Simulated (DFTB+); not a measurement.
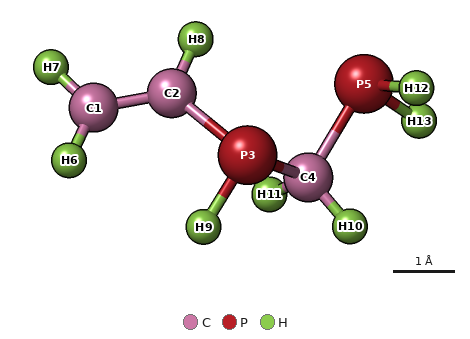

Fig. 1: The input geometry (ball-and-stick view, seen at a tilt; atoms are numbered from 1 in the order of the input).

Excited-state calculation of C3H8P2

- system: C3H8P2
- method: DFTB2, R-SCC (DFTB+ 25.1)

The geometry comes from this level: GFN2-xTB.

Input file (dftb_in.hsd):
```
Geometry = GenFormat {
  <<< "geo.gen"
}

Hamiltonian = DFTB {
  SCC = Yes
  SlaterKosterFiles = Type2FileNames {
    Prefix = "slakos/"
    Separator = ""
    Suffix = ".spl"
    LowerCaseTypeName = Yes
  }
  MaxAngularMomentum {
    C = "p"
    P = "d"
    H = "s"
  }
  SCCTolerance = 1e-08
}

ExcitedState {
  Casida {
    NrOfExcitations = 1
    Symmetry = Singlet
    Diagonaliser = Stratmann {}
  }
}

Options {
  WriteResultsTag = Yes
}

InputVersion = 25.1
```

File geo.gen:
```
13 C
C P H
   1  1     -0.858190     -1.197330      2.088340
   2  1     -0.115670     -0.381290      1.358470
   3  2      0.855390     -0.872140     -0.090900
   4  1      0.063270      0.290090     -1.321200
   5  2      0.696510      2.000510     -0.939850
   6  3     -0.971130     -2.240520      1.837700
   7  3     -1.378540     -0.859090      2.970180
   8  3      0.010020      0.660760      1.635320
   9  3      0.074390     -1.984330     -0.432060
  10  3      0.347300     -0.011480     -2.331980
  11  3     -1.025840      0.272150     -1.224550
  12  3      1.990560      1.757470     -1.394570
  13  3      0.311940      2.565190     -2.154900
```

Machine: 1 thread of AMD EPYC (Zen 3), 32 GiB of memory available, shared host.

Command:
```bash
dftb+ > dftb.out
```

Output:
```
|  DFTB+ development version (commit: a23bfb2)

Reading input file 'dftb_in.hsd'
Parser version: 14

--------------------------------------------------------------------------------
Reading SK-files:
./slakos/cc.spl
./slakos/cp.spl
./slakos/ch.spl
./slakos/pp.spl
./slakos/ph.spl
./slakos/hh.spl
Done.

Processed input in HSD format written to 'dftb_pin.hsd'

Starting initialization...
--------------------------------------------------------------------------------
OpenMP threads:              1
Chosen random seed:          285643746
Current stacksize:           unlimited
Mode:                        Static calculation
Self consistent charges:     Yes
SCC-tolerance:                 0.100000E-07
Max. scc iterations:                    100
Shell resolved Hubbard:      No
Spin polarisation:           No
Nr. of up electrons:            15.000000
Nr. of down electrons:          15.000000
Periodic boundaries:         No
Electronic solver:           Relatively robust
Casida solver:               Stratmann, SubSpace:   20
Mixer:                       Broyden mixer
Mixing parameter:                  0.200000
Nr. of chrg. vec. in memory:            100
Max. SCC-cycles:                        100
Electronic temperature:              0.100000E-07 H      0.272114E-06 eV
Initial charges:             Set automatically (system chrg:   0.000E+00)
Included shells:             C:  s, p
                             P:  s, p, d
                             H:  s
Extra options:
                             Mulliken analysis

--------------------------------------------------------------------------------

***  Geometry step: 0

 iSCC Total electronic   Diff electronic      SCC error
    1   -0.11875939E+02    0.00000000E+00    0.26342486E+00
    2   -0.11877623E+02   -0.11875939E+02    0.18211130E+00
    3   -0.11878940E+02   -0.16844965E-02    0.27706230E-01
    4   -0.11878984E+02   -0.13167495E-02    0.26334400E-02
    5   -0.11878985E+02   -0.44366523E-04    0.15573123E-02
    6   -0.11878986E+02   -0.10779176E-05    0.55282195E-03
    7   -0.11878986E+02   -0.48789066E-06    0.86075234E-04
    8   -0.11878986E+02   -0.19227858E-07    0.98142122E-05
    9   -0.11878986E+02   -0.66949468E-09    0.80002964E-05
   10   -0.11878986E+02   -0.82263085E-11    0.78344649E-06
   11   -0.11878986E+02   -0.33821834E-11    0.88122448E-07
   12   -0.11878986E+02   -0.60396133E-13    0.10234940E-07
   13   -0.11878986E+02   -0.17763568E-14    0.51269873E-08

>> Stratmann diagonalisation of response matrix
   Total dimension of A+B:    345 inital subspace:     20
   Iteration  Subspace dimension
        1              21
        2              23
        3              25
        4              27
        5              29
        6              31
>> Stratmann converged

Total Energy:                      -11.7142536068 H         -318.7611 eV
Extrapolated to 0K:                -11.7142536068 H         -318.7611 eV
Total Mermin free energy:          -11.7142536068 H         -318.7611 eV
Force related energy:              -11.7142536068 H         -318.7611 eV

--------------------------------------------------------------------------------
--------------------------------------------------------------------------------
SCC                                    +       0.01 ( 72.9%)       0.03 ( 80.6%)
--------------------------------------------------------------------------------
Missing                                +       0.00 ( 27.1%)       0.01 ( 19.4%)
Total                                  =       0.02 (100.0%)       0.03 (100.0%)
--------------------------------------------------------------------------------
```

File detailed.out:
```
Fermi distribution function

Calculation with static geometry

********************************************************************************
 iSCC Total electronic   Diff electronic      SCC error
   13   -0.11878986E+02   -0.17763568E-14    0.51269873E-08
********************************************************************************

 Total charge:    -0.00000000

 Atomic gross charges (e)
 Atom           Charge
    1      -0.15876860
    2      -0.10030707
    3       0.02354057
    4      -0.17486952
    5      -0.03311345
    6       0.08156320
    7       0.08022985
    8       0.08231443
    9       0.00920789
   10       0.07729443
   11       0.08151019
   12       0.01717834
   13       0.01421976

Nr. of electrons (up):     30.00000000
Atom populations (up)
 Atom       Population
    1       4.15876860
    2       4.10030707
    3       4.97645943
    4       4.17486952
    5       5.03311345
    6       0.91843680
    7       0.91977015
    8       0.91768557
    9       0.99079211
   10       0.92270557
   11       0.91848981
   12       0.98282166
   13       0.98578024

l-shell populations (up)
 Atom Sh.   l       Population
    1   1   0       1.25696161
    1   2   1       2.90180699
    2   1   0       1.25912264
    2   2   1       2.84118443
    3   1   0       1.64217494
    3   2   1       3.19330040
    3   3   2       0.14098409
    4   1   0       1.30402827
    4   2   1       2.87084125
    5   1   0       1.65807123
    5   2   1       3.33292863
    5   3   2       0.04211360
    6   1   0       0.91843680
    7   1   0       0.91977015
    8   1   0       0.91768557
    9   1   0       0.99079211
   10   1   0       0.92270557
   11   1   0       0.91848981
   12   1   0       0.98282166
   13   1   0       0.98578024

Orbital populations (up)
 Atom Sh.   l   m       Population  Label
    1   1   0   0       1.25696161  s
    1   2   1  -1       0.95721697  p_y
    1   2   1   0       0.96361866  p_z
    1   2   1   1       0.98097135  p_x
    2   1   0   0       1.25912264  s
    2   2   1  -1       0.94356938  p_y
    2   2   1   0       0.96195373  p_z
    2   2   1   1       0.93566132  p_x
    3   1   0   0       1.64217494  s
    3   2   1  -1       0.90829378  p_y
    3   2   1   0       0.87926964  p_z
    3   2   1   1       1.40573698  p_x
    3   3   2  -2      -0.00200937  d_xy
    3   3   2  -1       0.01377205  d_yz
    3   3   2   0       0.06697186  d_z2
    3   3   2   1       0.01576041  d_xz
    3   3   2   2       0.04648914  d_x2-y2
    4   1   0   0       1.30402827  s
    4   2   1  -1       0.95852558  p_y
    4   2   1   0       0.95768954  p_z
    4   2   1   1       0.95462613  p_x
    5   1   0   0       1.65807123  s
    5   2   1  -1       0.98940916  p_y
    5   2   1   0       1.34895347  p_z
    5   2   1   1       0.99456599  p_x
    5   3   2  -2       0.01040235  d_xy
    5   3   2  -1       0.03066986  d_yz
    5   3   2   0      -0.00594252  d_z2
    5   3   2   1      -0.00511366  d_xz
    5   3   2   2       0.01209756  d_x2-y2
    6   1   0   0       0.91843680  s
    7   1   0   0       0.91977015  s
    8   1   0   0       0.91768557  s
    9   1   0   0       0.99079211  s
   10   1   0   0       0.92270557  s
   11   1   0   0       0.91848981  s
   12   1   0   0       0.98282166  s
   13   1   0   0       0.98578024  s

Fermi level:                        -0.1484128991 H           -4.0385 eV
Band energy:                       -11.4830208421 H         -312.4689 eV
TS:                                  0.0000000000 H            0.0000 eV
Band free energy (E-TS):           -11.4830208421 H         -312.4689 eV
Extrapolated E(0K):                -11.4830208421 H         -312.4689 eV
Input / Output electrons (q):     30.0000000000     30.0000000000

Energy H0:                         -11.8826182770 H         -323.3425 eV
Energy SCC:                          0.0036325186 H            0.0988 eV
Total Electronic energy:           -11.8789857584 H         -323.2436 eV
Repulsive energy:                    0.1647321516 H            4.4826 eV
Total energy:                      -11.7142536068 H         -318.7611 eV
Extrapolated to 0:                 -11.7142536068 H         -318.7611 eV
Total Mermin free energy:          -11.7142536068 H         -318.7611 eV
Force related energy:              -11.7142536068 H         -318.7611 eV

Non-constrained calculation

SCC converged

Dipole moment:   -0.13714862   -0.06943885   -0.04469313 au
Dipole moment:   -0.34859704   -0.17649598   -0.11359861 Debye
```

File band.out:
```
 KPT            1  SPIN            1  KWEIGHT    1.0000000000000000
     1    -17.8774  2.00000
     2    -16.7598  2.00000
     3    -14.7010  2.00000
     4    -13.2894  2.00000
     5    -12.1764  2.00000
     6    -10.1752  2.00000
     7     -9.7300  2.00000
     8     -9.2356  2.00000
     9     -8.9009  2.00000
    10     -8.1892  2.00000
    11     -7.8365  2.00000
    12     -7.4429  2.00000
    13     -7.2381  2.00000
    14     -6.4983  2.00000
    15     -6.1836  2.00000
    16     -1.8935  0.00000
    17     -1.5175  0.00000
    18     -1.2571  0.00000
    19     -1.0095  0.00000
    20     -0.5154  0.00000
    21      0.8716  0.00000
    22      1.0868  0.00000
    23      1.1866  0.00000
    24      1.7433  0.00000
    25      2.1132  0.00000
    26      3.5036  0.00000
    27      8.0977  0.00000
    28      8.9026  0.00000
    29      9.1619  0.00000
    30     11.1140  0.00000
    31     11.9947  0.00000
    32     12.4517  0.00000
    33     14.7000  0.00000
    34     15.4565  0.00000
    35     16.8990  0.00000
    36     19.5493  0.00000
    37     21.6532  0.00000
    38     27.9908  0.00000
```

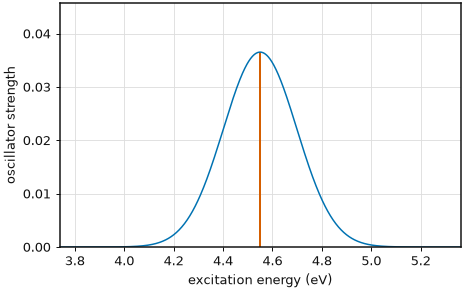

Fig. 2: Computed excitations as sticks (degenerate states added up, dark ones marked on the axis), with a Gaussian envelope of 0.35 eV full width at half maximum, scaled to the tallest. Of the 1 states the lowest lies at 4.55 eV (f = 0.037); the strongest line is at 4.55 eV, or 272 nm (f = 0.037).

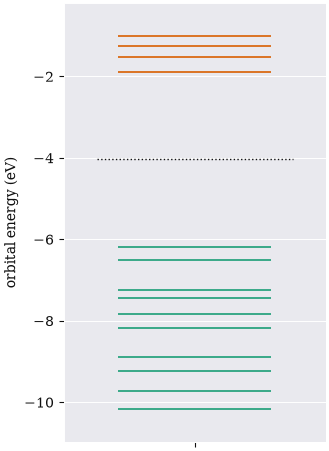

Fig. 3: Orbital energies near the frontier; the dotted line parts filled from empty levels, and levels within 0.02 eV of each other stand side by side. Highest filled −6.18 eV, lowest empty −1.89 eV, 4.29 eV apart.

Summary:

- outcome: converged
- Mermin free energy: −11.714254 hartree
- basis functions: 38
- HOMO: −6.18 eV
- LUMO: −1.89 eV
- dipole moment: 0.41 D
- lowest excitation: 4.55 eV
- peak memory: 0.071 GiB

Remarks:

Settings chosen away from the usual ones: roots.

The DFTB+ run behind this (13 atoms in its input) took 0.12 s (wall time) on one thread of AMD EPYC 7R43 (Zen 3). The machine was shared, so the time is rough.
